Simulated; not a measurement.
## Geometry relaxation of CH6 (part 2 of 2)

CH6 (disordered cell, 21 atoms in the cell); DFT PBE, scalar-relativistic, plane waves, PAW, no spin polarisation; cutoff 420 eV, 1×1×1 k-mesh, Fermi–Dirac smearing of 0.02 eV. It belongs to a series of runs on one base structure; here: start relaxed.

Geometry of the input (Å; fractional positions):
```
6.0659  0.0000  0.0000
0.0000  6.0659  0.0000
0.0000  0.0000  6.0659
H  0.9996  0.8818  0.3373
H  0.9815  0.8708  0.2176
H  0.2675  0.4821  0.7893
H  0.1612  0.5303  0.7555
H  0.8023  0.6341  0.4095
H  0.7913  0.5163  0.3818
C  0.3084  0.9915  0.1627
H  0.1939  1.0625  0.2815
H  0.3694  1.1207  0.0537
H  0.2240  0.8662  0.0656
H  0.4465  0.9167  0.2499
C  0.4316  0.4776  0.3780
H  0.4370  0.3314  0.2738
H  0.2608  0.5278  0.4021
H  0.5226  0.6108  0.2990
H  0.5061  0.4404  0.5372
C  0.7361  0.1211  0.7249
H  0.6468  -0.0179  0.6543
H  0.8878  0.0623  0.8011
H  0.6339  0.2011  0.8490
H  0.7760  0.2387  0.5951
```

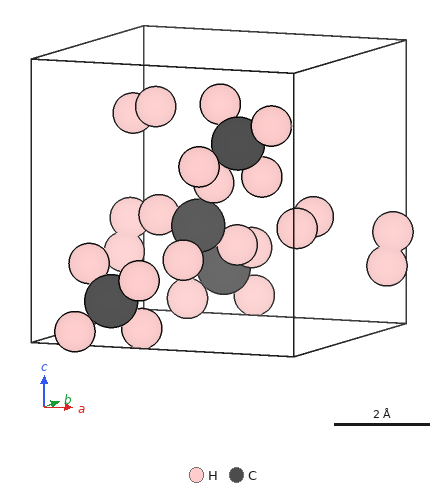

*The geometry at step 1 of the log (spheres-only view of the cell of the calculation, seen slightly off an axis).*

## Log, continued
```
relax step  10: F+E_penalty+E_count = -1042.59229454 eV  Δ(F+E_penalty+E_count) = -3.840e-2 eV  max|allowed force component| = 1.552e0 eV/Å  Δτ_max = 0.1955 Å  (5 SCF iters, dr2 threshold 1.00e-4 eV, accepted)
preconditioner: auto → Resta (q_TF=auto, 1.953 Å⁻¹)  ε∞=1.9  [insulator: Δε(μ)=8.691 eV  Ē_g=14.633 eV  σ=0.020 eV  W_gap=1.00  n_scr=26 (ndim 8)  ℏωp=13.6 eV  f_vac=0.212  D(μ)=0.00/eV (n_scr^D=0)  ε∞_Penn≈1.9]
relax step  11: F+E_penalty+E_count = -1042.72697793 eV  Δ(F+E_penalty+E_count) = -1.347e-1 eV  max|allowed force component| = 4.223e-1 eV/Å  Δτ_max = 0.1961 Å  (5 SCF iters, dr2 threshold 1.00e-4 eV, accepted)
preconditioner: auto → Resta (q_TF=auto, 1.953 Å⁻¹)  ε∞=1.9  [insulator: Δε(μ)=8.669 eV  Ē_g=14.640 eV  σ=0.020 eV  W_gap=1.00  n_scr=26 (ndim 8)  ℏωp=13.6 eV  f_vac=0.210  D(μ)=0.00/eV (n_scr^D=0)  ε∞_Penn≈1.9]
relax step  12: F+E_penalty+E_count = -1042.77958200 eV  Δ(F+E_penalty+E_count) = -5.260e-2 eV  max|allowed force component| = 2.630e-1 eV/Å  Δτ_max = 0.1988 Å  (7 SCF iters, accepted)
preconditioner: auto → Resta (q_TF=auto, 1.953 Å⁻¹)  ε∞=1.9  [insulator: Δε(μ)=8.647 eV  Ē_g=14.599 eV  σ=0.020 eV  W_gap=1.00  n_scr=26 (ndim 8)  ℏωp=13.6 eV  f_vac=0.214  D(μ)=0.00/eV (n_scr^D=0)  ε∞_Penn≈1.9]
relax step  13: F+E_penalty+E_count = -1042.83946748 eV  Δ(F+E_penalty+E_count) = -5.989e-2 eV  max|allowed force component| = 3.563e-1 eV/Å  Δτ_max = 0.1989 Å  (7 SCF iters, accepted)
preconditioner: auto → Resta (q_TF=auto, 1.953 Å⁻¹)  ε∞=1.9  [insulator: Δε(μ)=8.641 eV  Ē_g=14.619 eV  σ=0.020 eV  W_gap=1.00  n_scr=26 (ndim 8)  ℏωp=13.6 eV  f_vac=0.210  D(μ)=0.00/eV (n_scr^D=0)  ε∞_Penn≈1.9]
relax step  14: F+E_penalty+E_count = -1042.87441133 eV  Δ(F+E_penalty+E_count) = -3.494e-2 eV  max|allowed force component| = 2.655e-1 eV/Å  Δτ_max = 0.2000 Å  (7 SCF iters, accepted)
Free energy (F): -1042.874411 eV
Harris-Foulkes:  -1042.874411 eV  (|F-HF|=2.36e-9)
Internal energy: -1042.874411 eV  (E = F + TS)
E sigma→0 (E₀):  -1042.874411 eV
Fermi energy:    -2.041863 eV
--- Per-component energies (eV) ---
  E_band       = -257.124247
  E_kinetic    = 516.784412
[...]
  E_local      = -1272.260129  (includes V_loc(G=0)·N_el)
  E_nonlocal   = 111.847470
  E_hartree    = 402.754272
  E_xc         = -305.270844
  E_vxc        = -385.703490  (∫ρ·V_xc dr)
  E_paw        = -308.423238  (= ΣΔE_a)
  E_vpaw       = -33.278241  (= ΣTr[D̂ρ^β])
  E_aug_tail   = -0.023793  (compensation charges beyond the density's cutoff)
  E_ewald      = -188.282561
  E_smearing   = -0.000000  (= −TS)
  E_closure    = -0.000000  (closes the sum)
  Σ components = -1042.874411   (vs F -1042.874411, Δ=0.00e0)
--- Forces (eV/Å), atoms counted from 1 ---
  atom   1  H      0.01013476     0.00032753     0.03002409
  atom   2  H      0.00865771    -0.00206125    -0.04777062
  atom   3  H     -0.23848361     0.10978523    -0.20568963
  atom   4  H      0.26552111    -0.10365929     0.24581654
  atom   5  H     -0.10570782    -0.04887236    -0.01230248
  atom   6  H      0.07816206     0.05075416     0.03045345
  atom   7  C     -0.00587827     0.05965381    -0.00731920
  atom   8  H      0.02557919    -0.00879454    -0.03375661
  atom   9  H      0.02228135    -0.04870129     0.05960906
  atom  10  H      0.01087644     0.02067537     0.01938101
  atom  11  H     -0.05224207     0.00546363    -0.04261077
  atom  12  C     -0.07642115    -0.04559089    -0.10056655
  atom  13  H     -0.02648061     0.05169404     0.07287965
  atom  14  H      0.09200457    -0.00369477     0.02118082
  atom  15  H     -0.01359358     0.00849211     0.04485002
  atom  16  H      0.00922547    -0.01197286    -0.00933273
  atom  17  C     -0.04619782    -0.04609241    -0.04488405
  atom  18  H      0.11443608     0.14470545     0.02149251
  atom  19  H     -0.06370692     0.00299368    -0.06767243
  atom  20  H      0.03256662    -0.04180075    -0.08651400
  atom  21  H     -0.04077547    -0.09330822     0.11271611
  max |Σ_I F_I| component: 4.20e-5 eV/Å
--- Relaxed structure (14 steps of the walk, 14 accepted, 0 SCFs on fresh bases) ---
  F+E_penalty+E_count = -1042.87441133 eV   max|allowed force component| = 2.655e-1 eV/Å
  atoms:
    - { symbol: H, position: [0.7940913619687682, 1.0311997736980205, 0.22884750399130718] }
    - { symbol: H, position: [0.7988559120072859, 1.0299799622813972, 0.1031262683785204] }
    - { symbol: H, position: [0.39760291112496937, 0.48759873512073054, 1.0095288824565416] }
    - { symbol: H, position: [0.33475325054737576, 0.5194488625313664, 0.9036761206356454] }
    - { symbol: H, position: [0.9326320929176319, 0.5314878139088485, 0.43377788171085246] }
    - { symbol: H, position: [0.807670161195091, 0.5138217667969545, 0.4277618912827279] }
    - { symbol: C, position: [0.2773092262222351, 1.0052982549842018, 0.10497914674132744] }
    - { symbol: H, position: [0.17577493923679305, 1.018425399769407, 0.25351853129417345] }
    - { symbol: H, position: [0.24339001369199642, 1.1444924290463807, -0.005416600096371186] }
    - { symbol: H, position: [0.24108576473274784, 0.8504773229061846, 0.018926045967825243] }
    - { symbol: H, position: [0.4528424650139408, 1.0074868659548357, 0.15189571763007573] }
    - { symbol: C, position: [0.4013471719884458, 0.5117610390737243, 0.42711154088171016] }
    - { symbol: H, position: [0.4643544147547885, 0.35652326571432685, 0.3589454997408796] }
    - { symbol: H, position: [0.22049614890318817, 0.5198315538624496, 0.398306774120792] }
    - { symbol: H, position: [0.47925813439241083, 0.6533074155336902, 0.346592861921135] }
    - { symbol: H, position: [0.43064528419737574, 0.5170196653066119, 0.6069984419187353] }
    - { symbol: C, position: [0.7862842362401641, 0.032810997651137604, 0.6912029538073778] }
    - { symbol: H, position: [0.682113951719611, -0.11522182332706339, 0.6810802013673598] }
    - { symbol: H, position: [0.9471225282034794, -0.008779711104189425, 0.7621950406481482] }
    - { symbol: H, position: [0.7048361439846402, 0.1588318446922994, 0.7925820570926129] }
    - { symbol: H, position: [0.8116792869570604, 0.10052186559868513, 0.5233506385086233] }
```

## Trajectory as extended XYZ (Å, eV, eV/Å), 5 of the 14 frames kept, from step=1 to step=14
```
21
Lattice="6.0659 0.0000 0.0000 0.0000 6.0659 0.0000 0.0000 0.0000 6.0659" Properties=species:S:1:pos:R:3:forces:R:3 step=1 energy=-1040.85247
H     6.0633    5.3487    2.0461   -0.8830  -0.2491   0.3850
H     5.9535    5.2821    1.3202   -0.9506  -0.2674   0.1123
H     1.6229    2.9245    4.7879    0.3434  -0.1552   0.3150
H     0.9780    3.2169    4.5829   -0.4487   0.1713   0.0513
H     4.8667    3.8466    2.4841    0.6769   0.1433   0.1843
H     4.7998    3.1319    2.3161    0.6279  -0.3659   0.0570
C     1.8709    6.0147    0.9868    0.6560   0.6391  -0.3907
H     1.1760    6.4451    1.7073    0.5323   0.2078  -0.2678
H     2.2406    6.7982    0.3259    0.0582  -0.0046  -0.2297
H     1.3586    5.2544    0.3977    0.2096  -0.0804  -0.0976
H     2.7083    5.5609    1.5161    0.2085  -0.0336   0.0707
C     2.6182    2.8970    2.2931   -0.4122   0.1875  -0.2558
H     2.6506    2.0101    1.6608    0.1277   0.0233   0.0535
H     1.5822    3.2014    2.4391   -0.3719  -0.0136  -0.0334
H     3.1701    3.7051    1.8138   -0.4583  -0.1038   0.0057
H     3.0700    2.6713    3.2587   -0.1210   0.0451  -0.0033
C     4.4652    0.7343    4.3971    0.1526  -0.0469  -0.0294
H     3.9234   -0.1087    3.9690   -0.1103  -0.1150  -0.0866
H     5.3853    0.3778    4.8593    0.1129  -0.0304   0.1107
H     3.8450    1.2201    5.1500   -0.0452   0.0617   0.1140
H     4.7070    1.4481    3.6100    0.0949  -0.0130  -0.0654
21
Lattice="6.0659 0.0000 0.0000 0.0000 6.0659 0.0000 0.0000 0.0000 6.0659" Properties=species:S:1:pos:R:3:forces:R:3 step=4 energy=-1041.97694
H     5.5722    5.5083    2.0198   -0.1554   0.1548   0.0637
H     5.4564    5.4362    1.2877   -0.1838   0.0799  -0.1672
H     1.6047    2.9381    5.0164   -0.1873   0.0971   0.0615
H     0.9401    3.2255    4.7976    0.1697  -0.0873   0.1633
H     5.2027    3.6117    2.5445    0.1330  -0.1458   0.0212
H     5.1091    2.8890    2.3696    0.1027  -0.0305   0.0178
C     2.0079    6.0778    0.8579   -0.0874  -0.4179  -0.1079
H     1.3283    6.4336    1.6337    0.0172  -0.0495  -0.0190
H     2.1761    6.8844    0.1338    0.0315  -0.2342   0.0606
H     1.5466    5.2112    0.3541    0.1672   0.2170   0.0588
H     2.9407    5.7363    1.3463   -0.0705   0.2880  -0.2665
C     2.5069    2.9254    2.3019    0.1840  -0.1892   0.1206
H     2.6678    2.0070    1.7276   -0.0669   0.1922   0.1160
H     1.4384    3.1477    2.4062   -0.1357  -0.0778  -0.0112
H     2.9998    3.7473    1.7981    0.0746   0.2649  -0.0973
H     2.9596    2.7868    3.2901   -0.1449   0.0929  -0.0461
C     4.5218    0.6804    4.4067   -0.0303  -0.0461   0.0267
H     3.9330   -0.1548    4.0070    0.0592   0.0313   0.0570
H     5.4300    0.3090    4.8900   -0.0112  -0.0342   0.0038
H     3.9201    1.2261    5.1444    0.0986  -0.0427  -0.0911
H     4.7932    1.3535    3.5886    0.0355  -0.0629   0.0355
21
Lattice="6.0659 0.0000 0.0000 0.0000 6.0659 0.0000 0.0000 0.0000 6.0659" Properties=species:S:1:pos:R:3:forces:R:3 step=7 energy=-1042.35040
H     5.1837    5.8629    1.7569   -0.0427   0.1035   0.1357
H     5.0842    5.7703    1.0203   -0.0680   0.0591  -0.2071
H     1.6557    2.9337    5.2956   -0.0298   0.0219   0.0643
H     0.9934    3.2028    5.0592    0.0704  -0.0370   0.0627
H     5.4030    3.5840    2.5444    0.0738  -0.0184   0.0166
H     5.2523    2.8726    2.3589   -0.0222   0.0058  -0.0110
C     1.9491    6.0326    0.7871    0.1405  -0.1689  -0.0738
H     1.2858    6.2889    1.6268    0.1603  -0.0612  -0.1613
H     1.9746    6.8715    0.0595   -0.0080  -0.4499   0.3325
H     1.5617    5.1216    0.2927    0.1556   0.3241   0.0925
H     2.9728    5.8121    1.1920   -0.5749   0.2824  -0.3146
C     2.5148    2.9628    2.3610    0.1102  -0.2419   0.1828
H     2.7113    2.0277    1.8227   -0.0285   0.1339   0.0712
H     1.4325    3.1326    2.4379   -0.0581  -0.0282   0.0003
H     2.9749    3.7934    1.8373    0.0940   0.2033  -0.1123
H     2.9439    2.8836    3.3682   -0.0886   0.0457  -0.0670
C     4.6340    0.5629    4.4203   -0.0767  -0.0837   0.0539
H     4.0279   -0.2763    4.0538    0.0738   0.0484   0.0505
H     5.5295    0.1892    4.9261    0.0004  -0.0217  -0.0247
H     4.0387    1.1585    5.1260    0.0789  -0.0743  -0.0918
H     4.9316    1.1930    3.5753    0.0389  -0.0426   0.0005
21
Lattice="6.0659 0.0000 0.0000 0.0000 6.0659 0.0000 0.0000 0.0000 6.0659" Properties=species:S:1:pos:R:3:forces:R:3 step=11 energy=-1042.72698
H     4.8197    6.3278    1.5749    0.0194  -0.0143   0.0058
H     4.8380    6.3020    0.8140    0.0299  -0.0034  -0.0560
H     2.0214    2.8878    5.8517    0.0007   0.0230   0.0585
H     1.4462    3.0973    5.4097    0.0967   0.0124  -0.0151
H     5.6789    3.4119    2.5974   -0.3931  -0.3402  -0.1154
H     4.9930    3.0690    2.4683    0.4222   0.3093   0.1280
C     1.7192    6.0683    0.6671    0.0908   0.0235   0.0192
H     1.0819    6.2208    1.5428   -0.0167  -0.0048  -0.0391
H     1.5983    6.8975   -0.0393   -0.0349  -0.0527   0.0395
H     1.4581    5.1276    0.1685    0.0014   0.0085  -0.0079
H     2.7712    6.0254    0.9985   -0.1098   0.0059  -0.0509
C     2.5330    3.0394    2.4730    0.0418  -0.0393   0.0177
H     2.8221    2.0883    2.0104   -0.0105   0.0530   0.0371
H     1.4319    3.1336    2.4358   -0.0485   0.0181   0.0018
H     2.9805    3.8788    1.9347   -0.0209   0.0350  -0.0165
H     2.8505    3.0545    3.5245   -0.0498  -0.0015   0.0339
C     4.8014    0.2664    4.3005   -0.0339  -0.0632   0.0417
H     4.1874   -0.6095    4.0610    0.0345   0.0315   0.0072
H     5.7262   -0.0475    4.7952   -0.0133  -0.0039  -0.0263
H     4.2371    0.9390    4.9585    0.0265   0.0091  -0.0542
H     5.0596    0.8021    3.3743   -0.0332  -0.0053  -0.0086
21
Lattice="6.0659 0.0000 0.0000 0.0000 6.0659 0.0000 0.0000 0.0000 6.0659" Properties=species:S:1:pos:R:3:forces:R:3 step=14 energy=-1042.87441
H     4.8169    6.2552    1.3882    0.0101   0.0003   0.0300
H     4.8458    6.2478    0.6256    0.0087  -0.0021  -0.0478
H     2.4118    2.9577    6.1237   -0.2385   0.1098  -0.2057
H     2.0306    3.1509    5.4816    0.2655  -0.1037   0.2458
H     5.6573    3.2240    2.6313   -0.1057  -0.0489  -0.0123
H     4.8993    3.1168    2.5948    0.0782   0.0508   0.0305
C     1.6821    6.0981    0.6368   -0.0059   0.0597  -0.0073
H     1.0662    6.1777    1.5378    0.0256  -0.0088  -0.0338
H     1.4764    6.9424   -0.0329    0.0223  -0.0487   0.0596
H     1.4624    5.1589    0.1148    0.0109   0.0207   0.0194
H     2.7469    6.1114    0.9214   -0.0522   0.0055  -0.0426
C     2.4345    3.1043    2.5908   -0.0764  -0.0456  -0.1006
H     2.8167    2.1626    2.1773   -0.0265   0.0517   0.0729
H     1.3375    3.1533    2.4161    0.0920  -0.0037   0.0212
H     2.9072    3.9629    2.1024   -0.0136   0.0085   0.0449
H     2.6123    3.1362    3.6820    0.0092  -0.0120  -0.0093
C     4.7696    0.1990    4.1928   -0.0462  -0.0461  -0.0449
H     4.1377   -0.6989    4.1314    0.1144   0.1447   0.0215
H     5.7452   -0.0533    4.6234   -0.0637   0.0030  -0.0677
H     4.2755    0.9635    4.8078    0.0326  -0.0418  -0.0865
H     4.9236    0.6098    3.1746   -0.0408  -0.0933   0.1127
```

## Summary

| quantity | value |
| --- | --- |
| outcome | converged |
| electrons treated | 30 |
| free energy | −1042.8744 eV |
| Fermi energy | −2.042 eV |
| final volume | 223.20 Å³ |
| largest force (length of the vector) at the end | 0.376 eV/Å |
| hardware | 1 thread of INTEL XEON PLATINUM @ 2.30GHz (Emerald Rapids), 24 GiB of memory available, shared host |
| wall time | 9.3 s |
| peak memory | 0.4 GiB |

## Remarks

The input asks for low accuracy. The k-point mesh may be coarse for a cell of this size, so the results may not be converged.
